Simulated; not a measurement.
BNH₅O₂F: several calculations on one system

Part 1: Relaxation

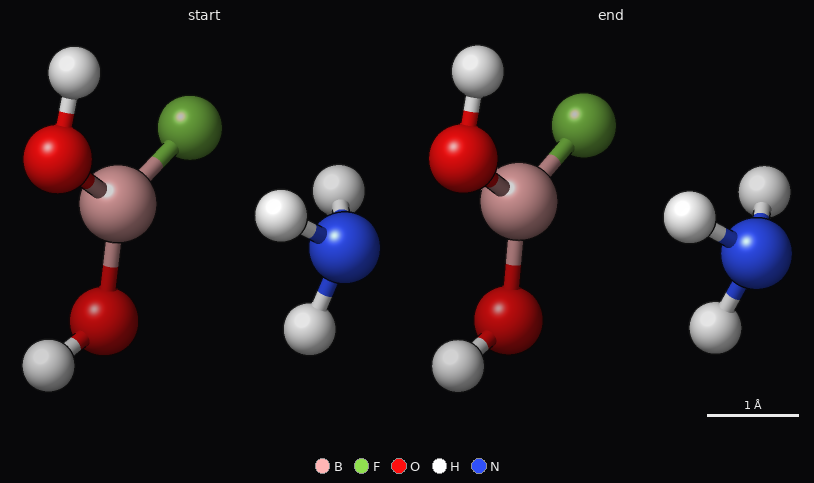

The structure of BNH5O2F before (left) and after (right) a relaxation, at one scale.

The picture is a ball-and-stick view, seen at a tilt.

The run was meant to prepare an end point of a later path (reaction) calculation, from a guessed geometry; whether the relaxed structure still is that end point isn't judged here.

Level of theory: RKS BLYP-D4/cc-pVDZ. Set-up: no spin polarisation; force threshold 0.03 eV/Å; at most 50 steps.

Summarise the run.

After 5 geometry steps the energy has fallen by 0.036 eV. The largest force component goes from 0.5 to 0.026 eV/Å. The largest move after the best rigid fit is that of an H atom, 0.23 Å. By element the largest moves are H 0.23 Å, F 0.16 Å, N 0.11 Å, B 0.09 Å, O 0.03 Å. Among the contacts that change: B–F 1.387 → 1.361 Å.

Part 2: Relaxation

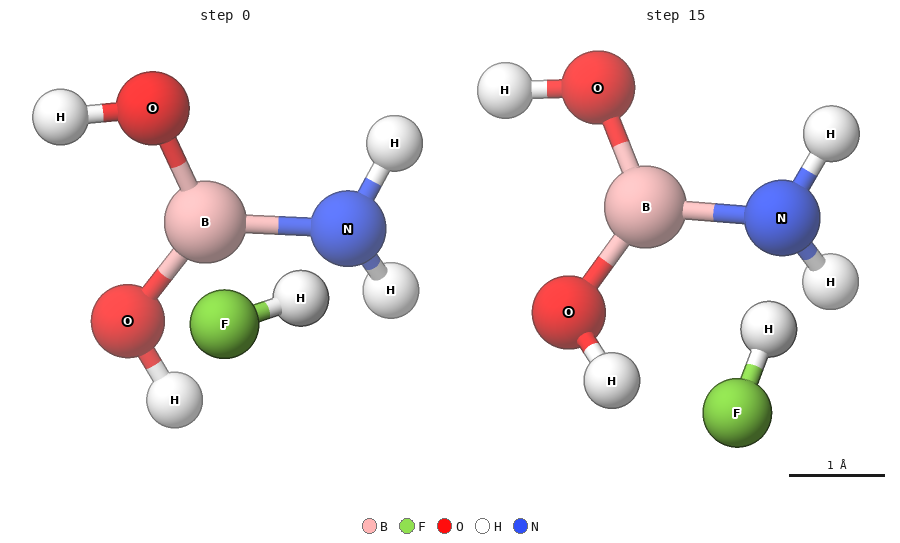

The structure of BNH₅O₂F before (left) and after (right) a relaxation, at one scale.

A ball-and-stick model, seen from a free direction.

The run was meant to prepare an end point of a later path (reaction) calculation, from a guessed geometry; whether the relaxed structure still is that end point isn't judged here.

Level of theory: RKS BLYP-D4/cc-pVDZ. (no spin polarisation; force threshold 0.03 eV/Å; at most 50 steps)

Q: What changed between the two?

A: After 14 accepted moves (15 points after the start) the energy has fallen by 9.66 kcal/mol. The largest force component goes from 1.5 to 0.027 eV/Å. The line search rejected the trial step at point 12 of the run, counted from 0. The atom that moves furthest after the best rigid fit is the F atom (1.32 Å). Largest moves by element: F 1.32 Å, H 1.12 Å, O 0.68 Å, N 0.41 Å, B 0.19 Å. Among the contacts that change: F–H 0.922 → 0.989 Å, B–N 1.504 → 1.481 Å, H–O 0.975 → 0.990 Å, B–O 1.383 → 1.373 Å. Bond angles that change, for instance: B–N–H 118.1° → 113.9°, B–O–H 112.7° → 108.9°, O–B–N 123.6° → 120.4°. Among other motions, groups turn about B–N by about 25°. Cost: 14 s on 2 threads of Intel(R) Xeon(R) 6975P-C (Granite Rapids) (shared host), peak memory 0.17 GiB.

Limits of the set-up: the start holds two separate molecules, 2.3 Å apart at their closest, whose relative position is a soft coordinate.

Part 3: Path

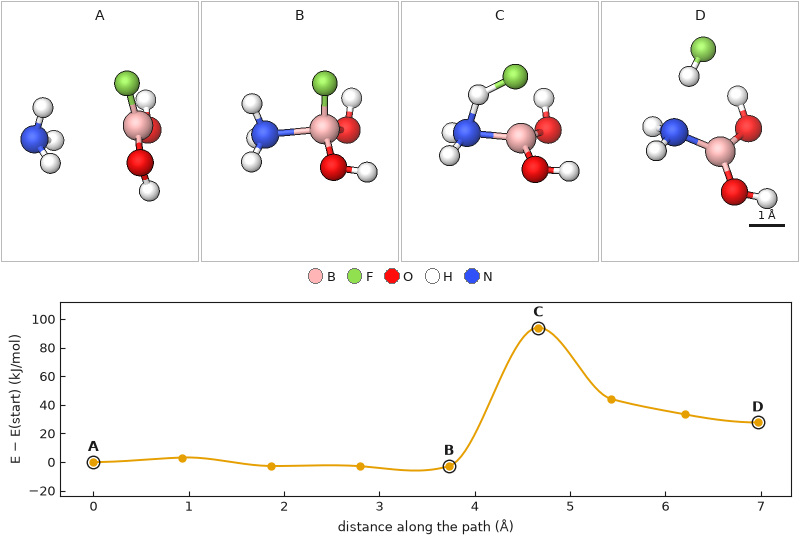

NEB run on BNH$_{5}$O$_{2}$F, made up at the start of BH2O2F and NH$_{3}$. Images are numbered from 0 (start) to 8 (end). Frames A to D are images 0, 4, 5, 8. A ball-and-stick model, seen from a free direction.

All numbers below come from RKS BLYP-D4/cc-pVDZ. Settings: 7 movable images; climbing image; force threshold 0.03 eV/Å; iteration limit 60; starting path through a guess of the saddle point.

Question: Describe the mechanism and the energy profile.

Answer: The highest point, image 5, lies 94.1 kJ/mol above the start and 66.4 kJ/mol above the end; the end is at +27.7 kJ/mol relative to the start. Image 3 lies below both ends, at −2.9 kJ/mol, which points to an intermediate minimum that so few images don't resolve. The path has more than one stage, and so few images may leave a stage unresolved. Breaking: B–F (1.36 → 2.98 Å), H–N (1.03 → 1.66 Å). Forming: B–N (3.03 → 1.48 Å), F–H (2.56 → 0.99 Å). The band converged in 17 iterations. The largest component of the band force went from 9.3 to 0.019 eV/Å. The climbing image converged on the top of the path. Its vibrational analysis gives one imaginary mode (812i cm⁻¹), as a transition state must have.

Limits of the set-up: the start holds two separate molecules, 2.6 Å apart at their closest, whose relative position is a soft coordinate.

Cost: 90 s on 2 threads of Intel(R) Xeon(R) 6975P-C (Granite Rapids) (shared host), peak memory 0.15 GiB.
